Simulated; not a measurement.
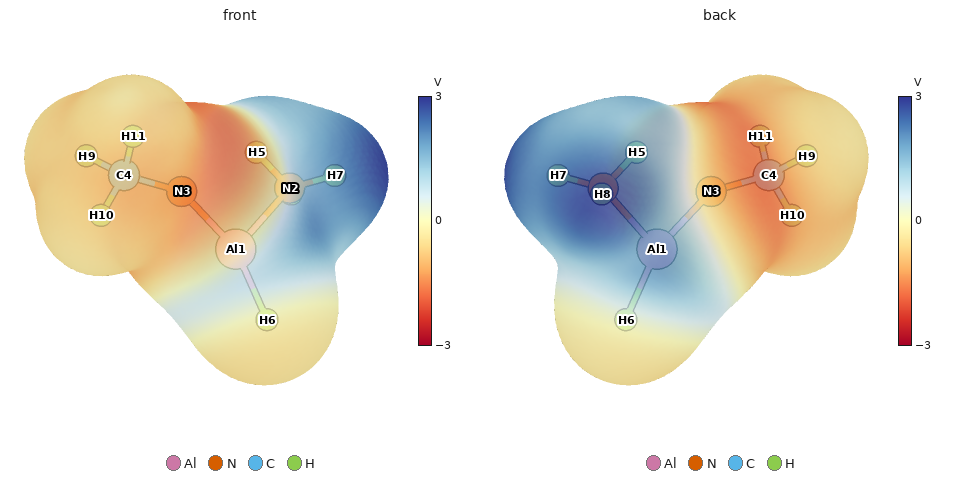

CH7AlN2. The electrostatic potential painted on the density surface at 0.002 e/bohr³, seen from the front and from behind; red is negative and blue positive.

The product side of a reaction path; geometry: PBE0-D4/def2-TZVP.

These are results of RKS PBE0-D4/def2-TZVPP, not measurements.

Input

```
crystal:
  periodic: [false, false, false]
  atoms:
    - {symbol: Al, position_ang: [-0.096536, -0.739492, 0.975943]}
    - {symbol: N, position_ang: [1.682524, -1.128676, 0.129588]}
    - {symbol: N, position_ang: [-0.494908, 0.429771, -0.157911]}
    - {symbol: C, position_ang: [-1.443851, 1.380729, -0.615308]}
    - {symbol: H, position_ang: [1.440619, -0.407450, -0.572461]}
    - {symbol: H, position_ang: [-0.304014, -1.656099, 2.251026]}
    - {symbol: H, position_ang: [2.531657, -0.872060, 0.620289]}
    - {symbol: H, position_ang: [1.831473, -2.024042, -0.321850]}
    - {symbol: H, position_ang: [-1.760659, 1.170529, -1.649342]}
    - {symbol: H, position_ang: [-2.367956, 1.450039, -0.020236]}
    - {symbol: H, position_ang: [-1.018550, 2.396751, -0.639635]}
basis:
  gaussian: {orbitals: def2-TZVPP}
hamiltonian: {xc: pbe0, dispersion: d4}
output: {orbitals: {seedname: orbitals}}
```

Run with:

```sh
dft run in.yaml --threads 4 --pin off --events-out ev --progress --plain --max-ram 9574MiB
```

Which sites attract a positive test charge, and which a negative one?

A positive charge is drawn to the negative regions and a negative charge to the positive ones. The most negative region (about −1.8 V, or −42 kcal/mol for a unit charge) lies over N3, the most positive (about +2.9 V, or +67 kcal/mol for a unit charge) over H7 and H8. N3 is a likely acceptor of a hydrogen bond.

Cost: the PBE0-D4/def2-TZVPP run behind this (11 atoms in its input) took 2 s of wall time on 4 threads of Arm Neoverse V1. The host was shared, so the time is rough. The program was a development build.
